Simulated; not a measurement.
**Run report: ZrAl$_{11}$N$_{6}$O$_{6}$, density-of-states calculation**

The run: density-of-states calculation of ZrAl$_{11}$N$_{6}$O$_{6}$ (24 atoms in the cell). Method and program: DFT PBE, scalar-relativistic, plane waves, PAW, no spin polarisation.

The structure was built on a prototype by a generator; it need not be a known phase. It belongs to a series of runs on one base structure; here: elements placed on the rock salt lattice with unlike neighbours, relaxed in part. Figures and captions count atoms from 1; the log counts them from 0 in places.

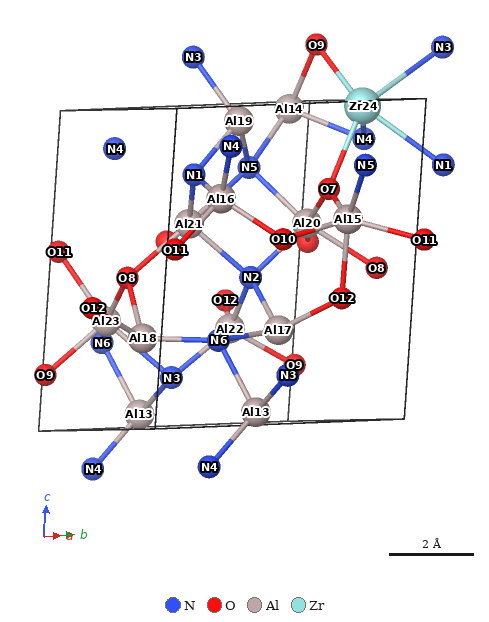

**Figure 1.** The structure as given in the input (ball-and-stick view of the cell of the calculation, set on other vectors, seen at an oblique angle; bonded neighbours outside the cell are drawn too; atoms are numbered from 1 in the order of the input). An atom can appear more than once, as a periodic image.

Input file
```yaml
crystal:
  lattice:
    - [-4.679725, -3.797489, 0.395116]
    - [-0.245978, 3.648351, 4.668818]
    - [-4.504286, 4.017166, -4.791655]
  atoms:
    - { symbol: "N", position: [0.2747938294, 0.401285025, 0.7874829228] }
    - { symbol: "N", position: [0.6149877011, 0.5814144489, 0.4578853604] }
    - { symbol: "N", position: [0.3937297935, 0.7312147996, 0.1533446622] }
    - { symbol: "N", position: [0.1692104013, 0.8741252696, 0.8757309185] }
    - { symbol: "N", position: [0.6805609021, 0.8000407102, 0.8004884855] }
    - { symbol: "N", position: [0.3011582285, 0.1504246971, 0.267850084] }
    - { symbol: O, position: [0.8044668038, 0.3654491493, 0.7266198146] }
    - { symbol: O, position: [0.115466842, 0.572986413, 0.4721577264] }
    - { symbol: O, position: [0.9145844948, 0.7922976194, 0.1767878437] }
    - { symbol: O, position: [0.4411246708, 0.9526883544, 0.5778160847] }
    - { symbol: O, position: [0.0097602911, 0.9549237029, 0.5592829285] }
    - { symbol: O, position: [0.7746965568, 0.1264716371, 0.3847557957] }
    - { symbol: Al, position: [0.4041078649, 0.0064620843, 0.0398233449] }
    - { symbol: Al, position: [0.9083005101, 0.9753432661, 0.97737354] }
    - { symbol: Al, position: [0.7500639968, 0.0666242509, 0.6317488594] }
    - { symbol: Al, position: [0.243925286, 0.0878007653, 0.7118464864] }
    - { symbol: Al, position: [0.6191274981, 0.3198186972, 0.2913035481] }
    - { symbol: Al, position: [0.070043248, 0.3101558887, 0.2825724415] }
    - { symbol: Al, position: [0.5069528625, 0.5431887485, 0.9488975082] }
    - { symbol: Al, position: [0.8496177547, 0.6310977747, 0.6195242253] }
    - { symbol: Al, position: [0.3782177253, 0.6362772366, 0.6327835307] }
    - { symbol: Al, position: [0.648226486, 0.800539952, 0.2988553933] }
    - { symbol: Al, position: [0.1691014937, 0.8440492142, 0.336156925] }
    - { symbol: Zr, position: [0.9714449254, 0.4814135542, 0.9813881133] }
basis:
  ecutwfc: 420
kpoints:
  mp_grid: { grid: [7, 7, 4] }
hamiltonian:
  xc: pbe
scf:
  occupations: { method: gaussian, width: 0.1 }
  n_extra_bands: 12
output:
  forces: true
  stress: true
  eigenvalues: true
  populations: true
  dos:
    method: { smearing: { sigma: 0.1, scheme: gaussian } }
    projected: true
    de: 0.02
  write_density: true
  write_potential: true
  elf: true
  volumetric_format: npy
```

Run on 4 threads of Intel Xeon (Granite Rapids), 32 GiB of memory available, shared host.

Command:
```bash
dft run input.yaml --threads 4 --pin off --max-ram 9216MiB --backend cpu --events-out ev --progress --plain --runs-dir out
```

What the program printed
```
scf.n_extra_bands = 12 over 56 filled bands (N_el = 111.0): the run solves 68 bands
Engine: dft, x86_64-unknown-linux-gnu
Pseudopotentials: kind: paw
Pseudopotential: N, paw, valence charge 5, recommended cutoff 420 eV (normal), N.paw
Pseudopotential: O, paw, valence charge 6, recommended cutoff 420 eV (normal), O.paw
Pseudopotential: Al, paw, valence charge 3, recommended cutoff 420 eV (normal), Al.paw
Pseudopotential: Zr, paw, valence charge 12, recommended cutoff 420 eV (normal), Zr.paw
Functional definition: PBE
  parameter kappa = 0.804
  parameter beta = 0.06672455060314922
  exchange = pbe_x(kappa = kappa, mu = beta*pi^2/3)
  correlation = pbe_c(beta = beta)
Crystal: 24 atoms, lattice volume = 260.018 Å³
Basis set: ecut = 420 eV, 5045 PW (Γ), exchange–correlation on 90×80×108 points (8 copies of the dense FFT grid, shifted against one another)
Bands: 68, of which v1, the nominal top of the filled ones, is band 56 counted from 1 (55 counted from 0)
Symmetry: 1 space group operations
Space group: P1 (ITA 1), of the structure as read, at distance tolerance 6.4e-5 Å
k-points: 99 of 196 (time reversal used)
Non-local potential: N, projectors of the file, l = 0: 2, l = 1: 2, l = 2: 1
Non-local potential: O, projectors of the file, l = 0: 2, l = 1: 2, l = 2: 1
Non-local potential: Al, projectors of the file, l = 0: 2, l = 1: 2, l = 2: 1
Non-local potential: Zr, projectors of the file, l = 0: 3, l = 1: 2, l = 2: 2, l = 3: 2
PAW form: soft (Blöchl's): semilocal exchange-correlation on the pseudo side does not see the compensation charge
PAW one-centre angular grid: N, 110 points (default); XC on 64 Gauss nodes
PAW one-centre angular grid: O, 110 points (default); XC on 64 Gauss nodes
PAW one-centre angular grid: Al, 110 points (default); XC on 64 Gauss nodes
PAW one-centre angular grid: Zr, 590 points (default); XC on 64 Gauss nodes
Initial density: superposition of atomic densities (neutral atoms: chi_scale 0, normalization atom), corrected by the library's trained network
Initial wavefunctions: pseudopotential atomic-orbital guess
Functional: x = pbe(κ = 0.804, μ = 0.2195149727645171), c = pbe(β = 0.06672455060314922)
SCF iter   1: F=—  HF=-15828.129770 eV  |F-HF|=—  |Δ(HF+E_count)|=         —  Δρ=7.27e-3  dr2=2.06e-1  ethr=1.77e-3  ⟨swp⟩=6.7  Hψ=30760  notcnv=0
preconditioner: auto → Kerker (q_TF=auto, 2.367 Å⁻¹)  [metal: Δε(μ)=0.005 eV  Ē_g=11.369 eV  σ=0.100 eV  W_gap=0.03  n_scr=58 (ndim 8)  ℏωp=23.4 eV  f_vac=0.000  D(μ)=6.69/eV (n_scr^D=40)]
SCF iter   2: F=—  HF=-15828.101255 eV  |F-HF|=—  |Δ(HF+E_count)|=   2.85e-2  Δρ=4.04e-3  dr2=7.54e-2  ethr=1.86e-4  ⟨swp⟩=1.0  Hψ=7821  notcnv=0
SCF iter   3: F=—  HF=-15828.087357 eV  |F-HF|=—  |Δ(HF+E_count)|=   1.39e-2  Δρ=1.62e-3  dr2=1.40e-2  ethr=6.79e-5  ⟨swp⟩=3.0  Hψ=11438  notcnv=0
SCF iter   4: F=—  HF=-15828.084401 eV  |F-HF|=—  |Δ(HF+E_count)|=   2.96e-3  Δρ=5.20e-4  dr2=1.80e-3  ethr=1.26e-5  ⟨swp⟩=2.1  Hψ=9292  notcnv=0
SCF iter   5: F=—  HF=-15828.084113 eV  |F-HF|=—  |Δ(HF+E_count)|=   2.89e-4  Δρ=3.62e-4  dr2=5.04e-4  ethr=1.62e-6  ⟨swp⟩=2.0  Hψ=10363  notcnv=0
SCF iter   6: F=—  HF=-15828.084008 eV  |F-HF|=—  |Δ(HF+E_count)|=   1.04e-4  Δρ=1.19e-4  dr2=1.14e-4  ethr=4.54e-7  ⟨swp⟩=2.0  Hψ=10873  notcnv=0
SCF iter   7: F=—  HF=-15828.083985 eV  |F-HF|=—  |Δ(HF+E_count)|=   2.28e-5  Δρ=6.45e-5  dr2=2.61e-5  ethr=1.03e-7  ⟨swp⟩=2.2  Hψ=9004  notcnv=0
SCF iter   8: F=—  HF=-15828.084009 eV  |F-HF|=—  |Δ(HF+E_count)|=   2.32e-5  Δρ=2.46e-5  dr2=4.14e-6  ethr=2.35e-8  ⟨swp⟩=2.3  Hψ=10825  notcnv=0  defer=688
SCF iter   9: F=—  HF=-15828.084008 eV  |F-HF|=—  |Δ(HF+E_count)|=   6.99e-7  Δρ=1.60e-5  dr2=8.81e-7  ethr=3.73e-9  ⟨swp⟩=2.0  Hψ=9587  notcnv=0  defer=688
SCF iter  10: F=—  HF=-15828.084008 eV  |F-HF|=—  |Δ(HF+E_count)|=   1.63e-7  Δρ=6.41e-6  dr2=2.19e-7  ethr=7.94e-10  ⟨swp⟩=2.0  Hψ=10906  notcnv=0  defer=688
SCF iter  11: F=-15828.084008 eV  HF=-15828.084008 eV  |F-HF|=1.60e-8  |Δ(HF+E_count)|=   4.10e-8  Δρ=2.14e-6  dr2=2.51e-8  ethr=9.01e-11  ⟨swp⟩=15.5  Hψ=48229  notcnv=0
SCF 1 converged in 11 iterations: F = -15828.084008 eV  dr2 = 2.51e-8
  greatest PAW one-centre occupation: 0.996 electrons in one spin orbital (limit 2), on the Zr atom at site 23 (counted from 0), in its partial waves of l = 0
```

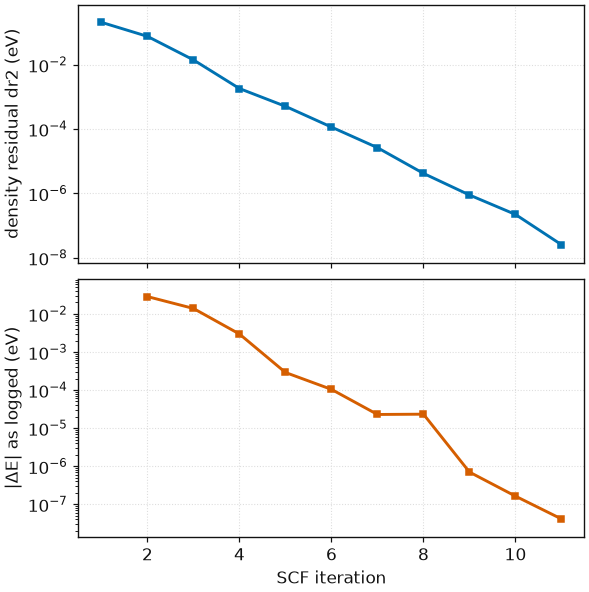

**Figure 2.** Convergence of the self-consistent field: density residual dr2 and size of the energy change against the SCF iteration. The residual falls at every step.

```
SCF converged after 11 iterations
Free energy (F): -15828.084008 eV
Harris-Foulkes:  -15828.084008 eV  (|F-HF|=1.60e-8)
Internal energy: -15828.049911 eV  (E = F + TS)
E sigma→0 (E₀):  -15828.066960 eV
Entropy (-TS):   -0.034096 eV (-1.421 meV/atom)
Fermi energy:    10.207183 eV
--- Per-component energies (eV) ---
  E_band       = 4.146556
  E_kinetic    = 2475.047274
  E_local      = -4661.276778  (includes V_loc(G=0)·N_el)
  E_nonlocal   = 746.412381
  E_hartree    = 1726.699182
  E_xc         = -1419.992725
  E_vxc        = -1556.887910  (∫ρ·V_xc dr)
  E_paw        = -9810.019730  (= ΣΔE_a)
  E_vpaw       = -452.561123  (= ΣTr[D̂ρ^β])
  E_aug_tail   = 0.015560  (compensation charges beyond the density's cutoff)
  E_ewald      = -4884.935075
  E_smearing   = -0.034096  (= −TS)
  E_closure    = -0.000000  (closes the sum)
  Σ components = -15828.084008   (vs F -15828.084008, Δ=0.00e0)
--- Forces (eV/Å), atoms counted from 1 ---
  atom   1  N      0.01659538     0.00634242     0.05990903
  atom   2  N      0.02349144     0.07824061     0.08718169
  atom   3  N      0.02756615     0.00545253    -0.02821114
  atom   4  N     -0.05638211    -0.04794810    -0.07889972
  atom   5  N      0.04532374     0.02417675    -0.06644505
  atom   6  N      0.00037715    -0.04489507     0.05351618
  atom   7  O      0.00984482     0.01479032     0.06113573
  atom   8  O     -0.00756804    -0.03788899    -0.00135754
  atom   9  O      0.05142953    -0.02474759     0.01778579
  atom  10  O     -0.08476144     0.06411402     0.00464486
  atom  11  O      0.01586993    -0.00587154     0.05440074
  atom  12  O      0.01680795     0.00369503    -0.05682071
  atom  13  Al    -0.07501129     0.12385990    -0.00036831
  atom  14  Al     0.00203543     0.08987561    -0.00039221
  atom  15  Al     0.05344126    -0.12326318    -0.07333187
  atom  16  Al     0.03353100    -0.04142478     0.07382128
  atom  17  Al     0.01746341     0.00526331     0.00235622
  atom  18  Al    -0.04577594    -0.07844357    -0.03029323
  atom  19  Al    -0.02447860    -0.00770524    -0.00167644
  atom  20  Al    -0.03193923     0.03490873     0.01495020
  atom  21  Al     0.02149888    -0.10908171     0.05515514
  atom  22  Al     0.02200394    -0.01579707    -0.04469178
  atom  23  Al     0.03072407     0.03828701    -0.03204068
  atom  24  Zr    -0.06211981     0.04814837    -0.07035673
  max |Σ_I F_I| component: 8.78e-5 eV/Å
--- Stress (GPa, compression-positive) ---
        2.463160       0.054617      -1.365372
        0.054630      -0.301222      -0.375422
       -1.365373      -0.375432       1.335932
  P = ⅓ Tr σ = 1.1660 GPa (11.660 kbar)
--- Band table (eV; the first three rows and the last of 99) ---
  k-point 0: bands = ["-39.0577", "-17.3223", "-17.1644", "-17.0134", "-11.6745", "-10.6923", "-10.5480", "-10.3470", "-10.2332", "-9.8274", "-6.2669", "-5.7001", "-5.5384", "-4.9685", "-4.8346", "-4.6719", "0.4998", "0.9744", "1.2256", "1.6858", "1.8247", "1.9004", "2.2834", "2.3860", "2.5255", "2.6732", "3.0735", "3.3032", "3.5162", "3.9409", "4.0131", "4.2723", "4.3301", "4.7382", "4.8332", "4.9279", "5.0394", "5.1926", "5.2829", "5.3900", "5.5468", "5.7288", "5.9072", "6.0527", "6.1227", "6.2634", "6.6612", "6.8085", "6.8883", "7.0143", "7.1816", "7.3892", "7.6262", "8.9695", "9.8432", "10.2862", "11.2424", "11.7378", "11.9583", "12.5558", "12.9786", "13.1503", "13.2921", "13.7516", "13.9068", "14.1024", "14.4473", "14.7376"]
  k-point 1: bands = ["-39.0577", "-17.3224", "-17.1644", "-17.0134", "-11.6663", "-10.7008", "-10.5539", "-10.3459", "-10.2393", "-9.8179", "-6.2532", "-5.8356", "-5.3814", "-4.9660", "-4.8309", "-4.7005", "0.5043", "0.9466", "1.2066", "1.5457", "1.6846", "1.9200", "2.3522", "2.3984", "2.6631", "2.8019", "3.1407", "3.4458", "3.6435", "3.9080", "4.0110", "4.1300", "4.2902", "4.5544", "4.6586", "4.8864", "4.9583", "5.1981", "5.3672", "5.4690", "5.5029", "5.7707", "5.9076", "6.1119", "6.2594", "6.3175", "6.5301", "6.7349", "6.8207", "7.0265", "7.1617", "7.4504", "7.8353", "8.9736", "9.7383", "10.3165", "11.2711", "11.6322", "12.1750", "12.4552", "12.8185", "13.0941", "13.3628", "13.6926", "13.9142", "14.1221", "14.4081", "14.6695"]
  k-point 2: bands = ["-39.0577", "-17.3225", "-17.1644", "-17.0134", "-11.6579", "-10.7102", "-10.5591", "-10.3447", "-10.2448", "-9.8088", "-6.2365", "-5.9156", "-5.2807", "-4.9662", "-4.7994", "-4.7563", "0.5069", "0.9121", "1.1236", "1.4857", "1.6802", "1.9446", "2.3404", "2.4749", "2.6563", "2.8318", "3.3210", "3.5930", "3.7195", "3.8883", "4.0030", "4.0739", "4.2536", "4.3893", "4.6277", "4.8144", "4.9421", "5.1543", "5.3014", "5.4533", "5.5532", "5.7800", "5.9058", "6.0602", "6.2024", "6.4314", "6.5905", "6.6954", "6.7854", "7.0602", "7.2731", "7.4095", "7.9739", "8.9812", "9.6250", "10.3427", "11.3357", "11.5607", "12.2578", "12.4369", "12.7157", "13.0099", "13.4484", "13.7205", "13.8374", "14.0425", "14.5325", "14.5972"]
  k-point 98: bands = ["-39.0577", "-17.3228", "-17.1654", "-17.0135", "-11.4359", "-11.1048", "-10.5066", "-10.3265", "-10.1692", "-9.7853", "-6.2679", "-5.8384", "-5.4042", "-5.0718", "-4.8857", "-4.6333", "1.0522", "1.2057", "1.5168", "1.6599", "1.8185", "2.0092", "2.3082", "2.5205", "2.6501", "2.9364", "3.0841", "3.3273", "3.4950", "3.7089", "3.8061", "4.0080", "4.2399", "4.3520", "4.5203", "4.6955", "4.8719", "5.0643", "5.2554", "5.3569", "5.4955", "5.6411", "5.6678", "6.0031", "6.2085", "6.2424", "6.4625", "6.6111", "6.7201", "6.9491", "7.1025", "7.4404", "7.9930", "8.9532", "9.6694", "10.2124", "11.4507", "11.8369", "12.3279", "12.9898", "13.1221", "13.4402", "13.7225", "13.9267", "13.9603", "14.3603", "14.5484", "14.7637"]
--- Löwdin populations: 24 sites ---
  site symbol       q [e]
     0      N      5.9683
     1      N      6.0426
     2      N      5.9629
     3      N      5.9813
     4      N      5.9763
     5      N      6.0197
     6      O      6.7565
     7      O      6.7591
     8      O      6.7335
     9      O      6.8046
    10      O      6.7903
    11      O      6.7803
    12     Al      2.1855
    13     Al      2.3944
    14     Al      1.7752
    15     Al      1.8583
    16     Al      2.1933
    17     Al      2.2182
    18     Al      2.2711
    19     Al      1.8299
    20     Al      1.8651
    21     Al      1.8677
    22     Al      1.8582
    23     Zr     11.1881
  spilling = 0.008286 (of n_electrons = 111.000000)
```

File populations.tsv
```
# site	symbol	l	j	q
# orbitals = lowdin
# n_electrons = 111.000000
# spilling = 0.008286
0	N	0_2S	-	1.427134
0	N	1_2P	-	4.541173
1	N	0_2S	-	1.404243
1	N	1_2P	-	4.638374
2	N	0_2S	-	1.458213
2	N	1_2P	-	4.504665
3	N	0_2S	-	1.456696
3	N	1_2P	-	4.524630
4	N	0_2S	-	1.477741
4	N	1_2P	-	4.498528
5	N	0_2S	-	1.428403
5	N	1_2P	-	4.591329
6	O	0_2S	-	1.633392
6	O	1_2P	-	5.123110
7	O	0_2S	-	1.655954
7	O	1_2P	-	5.103109
8	O	0_2S	-	1.653775
8	O	1_2P	-	5.079724
9	O	0_2S	-	1.646529
9	O	1_2P	-	5.158049
10	O	0_2S	-	1.639680
10	O	1_2P	-	5.150606
11	O	0_2S	-	1.654326
11	O	1_2P	-	5.125954
12	Al	0_3S	-	0.640996
12	Al	1_3P	-	1.544554
13	Al	0_3S	-	0.761123
13	Al	1_3P	-	1.633257
14	Al	0_3S	-	0.512247
14	Al	1_3P	-	1.262995
15	Al	0_3S	-	0.530355
15	Al	1_3P	-	1.327907
16	Al	0_3S	-	0.644785
16	Al	1_3P	-	1.548515
17	Al	0_3S	-	0.722632
17	Al	1_3P	-	1.495553
18	Al	0_3S	-	0.707095
18	Al	1_3P	-	1.564023
19	Al	0_3S	-	0.519834
19	Al	1_3P	-	1.310033
20	Al	0_3S	-	0.543840
20	Al	1_3P	-	1.321241
21	Al	0_3S	-	0.534337
21	Al	1_3P	-	1.333318
22	Al	0_3S	-	0.539442
22	Al	1_3P	-	1.318773
23	Zr	0_4S	-	1.908565
23	Zr	0_5S	-	0.420510
23	Zr	1_4P	-	5.972560
23	Zr	2_4D	-	2.886454
```

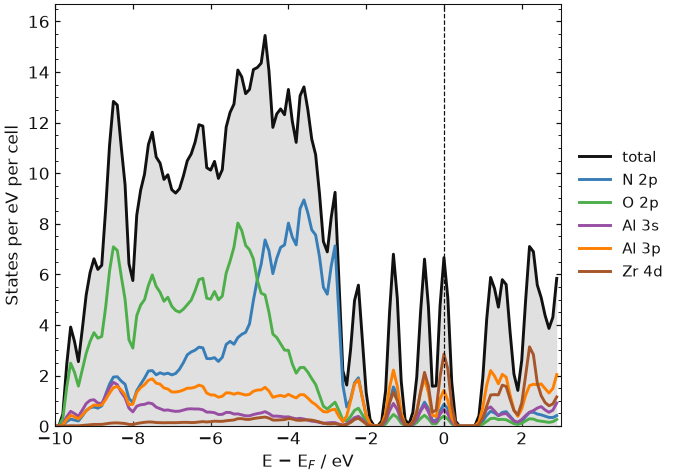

**Figure 3.** Density of states (projected on Löwdin-orthogonalised atomic shells), with energies from the Fermi level. There are states at the Fermi level: a metal at this level of theory.

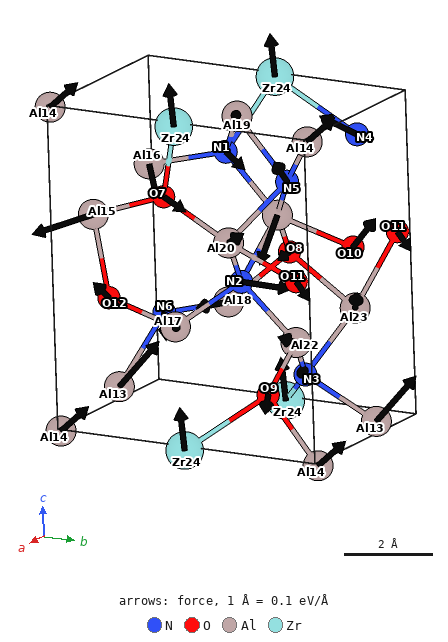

**Figure 4.** Forces on the atoms as black arrows (ball-and-stick view of the cell of the calculation, seen slightly off an axis; atoms are numbered from 1 in the order of the input). The largest act on Al15 (0.15 eV/Å); Al13 (0.14 eV/Å); Al21 (0.12 eV/Å); N2 (0.12 eV/Å), among others. The geometry is not a stationary point of this energy.

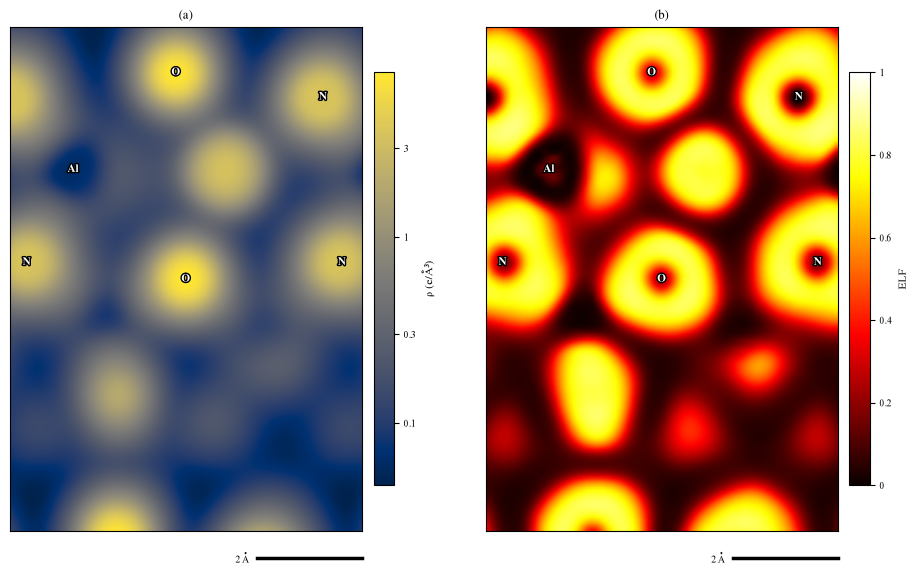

**Figure 5.** (a) valence electron density; (b) ELF on the (101) plane of the conventional cell. The section cuts through N, O and Al sites. Away from the nuclei the density in this plane falls to 0.05 e/Å³ at its lowest. Core electrons are frozen (PAW), so the fields are smoothed inside the atomic spheres.

Summary

```tsv
quantity	value
outcome	converged
space group (tolerance 0.01 Å)	P1 (1)
electrons treated	111
free energy	−15828.0840 eV
Fermi energy	10.207 eV
gap on the k-point mesh	none (metallic)
pressure	1.17 GPa
largest force (length of the vector)	0.153 eV/Å
wall time	35 s (CPU time 2.3 min)
peak memory	1.5 GiB
```

The cell holds an odd number of electrons but the run has no spin polarisation, so a band is left half filled.
